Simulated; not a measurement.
Run report: BH, single-point calculation

System: BH (borane(1)), multiplicity 3, SMILES [BH].
Method: revPBE/LANL2DZ, UKS, dispersion D3(BJ)-ATM.

The geometry is that of the parent species in another charge or spin state.

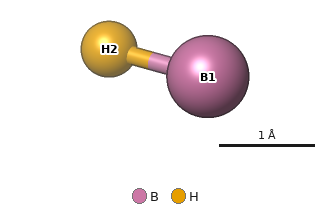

**Figure 1.** The structure (ball-and-stick view, seen at a tilt; atoms are numbered from 1 in the order of the input). Bond lengths as drawn: B–H 1.23 Å.

**Input**
```yaml
crystal:
  periodic: [false, false, false]
  atoms:
    - {symbol: B, position_ang: [0.000000, 0.000000, 0.000000]}
    - {symbol: H, position_ang: [0.000000, 0.000000, 1.232400]}
basis:
  gaussian:
    orbitals: LANL2DZ.json
hamiltonian:
  xc: {name: revPBE}
  dispersion: d3bjatm
magnetization:
  spin_polarized: true
  initial_magnetization: 2
```

Machine: 1 thread of AMD EPYC (Zen 3), 24 GiB of memory available, shared host.

Run as:
```bash
dft run run.yaml --threads 1 --pin off --max-ram 2610MiB --events-out events.jsonl --progress --plain --runs-dir runs
```

**Output**
```
Functional definition: revPBE
  name "revPBE"
  parameter kappa = 1.245
  parameter beta = 0.06672455060314922
  exchange = pbe_x(kappa = kappa, mu = beta*pi^2/3)
  correlation = pbe_c(beta = beta)
145 factors; integrals over basis functions are off by at most 3.5e-4 eV
mean field evaluation 1: about -686.6257 eV, gradient 4.0e0 eV
mean field evaluation 2: about -686.7725 eV, gradient 2.2e0 eV
mean field evaluation 4: about -686.8251 eV, gradient 9.6e-2 eV
mean field evaluation 8: about -686.8159 eV, gradient 2.2e-3 eV
mean field evaluation 16: about -686.8159 eV, gradient 3.6e-6 eV
mean field -686.81591795 eV, -25.2400194440 hartree, gradient 1.4e-5 eV, S^2 2.000280; 1 other end points of the search recorded, 0 dependent functions left out
reference -686.81596048 eV, -25.2400210069 hartree; 4, 2 occupied and 7, 9 virtual orbitals, 145 factors
Total energy: -686.83840252 eV, -25.2408457369 hartree
```

**Key numbers**

| quantity | value |
| --- | --- |
| outcome | converged |
| total energy | −25.240846 hartree |
| SCF energy | −25.240021 hartree |
| dispersion energy | −0.000825 hartree |
| basis functions | 11 |
| ⟨S²⟩ | 2.000 |
| SCF solution under orbital rotations | stable |
| peak memory | 0.082 GiB |

The run behind this (2 atoms in its input) took 0.2 s of wall time on one thread of AMD EPYC 7B13 (Zen 3). The machine was shared, so the time is rough. The program was a development build.
